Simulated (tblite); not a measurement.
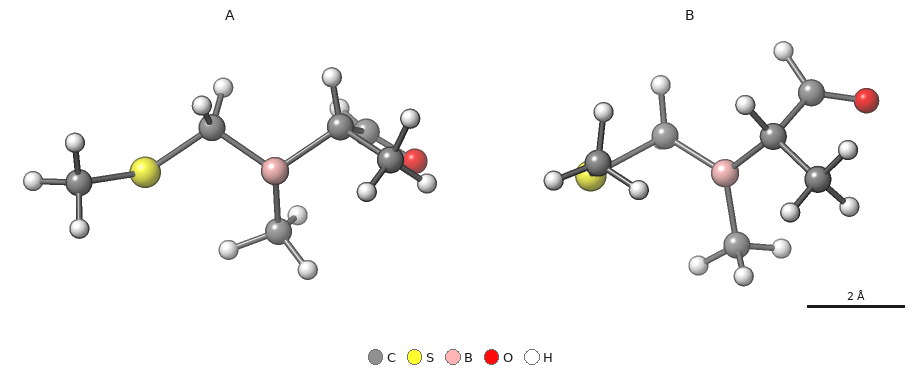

Two geometries of C6H13BOS, drawn at one scale. One is the start of a relaxation, the other its converged end. A ball-and-stick model, seen from a free direction.

Level of theory: tblite 0.8.0, GFN2-xTB geometry optimisation, gas phase. 

### Which one is relaxed?

Structure B is the relaxed one. The atom that moves furthest after the best rigid fit is an H atom (2.26 Å). Largest moves by element: H 2.26 Å, C 1.41 Å, O 1.39 Å, B 0.88 Å, S 0.32 Å. Some distances before and after: C–S 1.764 → 1.844 Å, C–H 1.149 → 1.088 Å, B–C 1.640 → 1.603 Å, B–C 1.602 → 1.566 Å. Among the angles between lasting bonds that change: C–S–C 117.6° → 100.1°, B–C–H 106.3° → 116.8°, B–C–C 106.6° → 115.9°. Among other motions, groups turn about C–S by about 55°, C–C by about 45°, C–S by about 30°. The energy falls by 40.3 kcal/mol in 289 geometry steps.

The GFN2-xTB geometry optimisation behind this (22 atoms in its input) took 2.1 s of wall time on one thread of Arm Neoverse V2, with a peak memory of 0.19 GiB. The host was shared with other jobs, which can slow a run.
